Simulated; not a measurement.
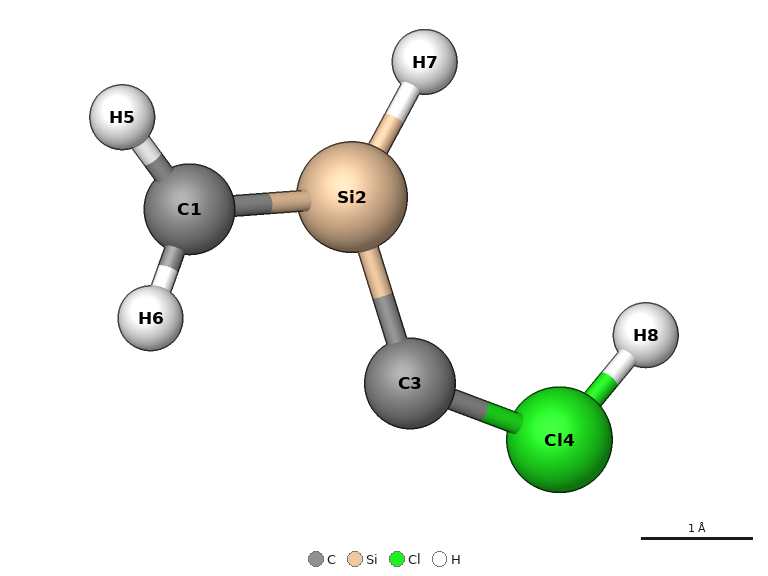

Charge +1, singlet. Computed geometry: PBE0-D4/def2-TZVP optimisation. No frequency run is at hand to confirm it as a minimum.

Give the bond lengths.

```json
{"bond": "C1–Si2", "length (Å)": "1.744"}
{"bond": "C1–H5", "length (Å)": "1.086"}
{"bond": "C1–H6", "length (Å)": "1.087"}
{"bond": "Si2–C3", "length (Å)": "1.786"}
{"bond": "Si2–H7", "length (Å)": "1.475"}
{"bond": "C3–Cl4", "length (Å)": "1.664"}
{"bond": "Cl4–H8", "length (Å)": "1.346"}
```

Run time: the PBE0-D4/def2-TZVP run behind this (8 atoms in its input) took 18 s on 2 threads of AMD EPYC 9B45. The host was shared, so the time is rough. The program was a development build.
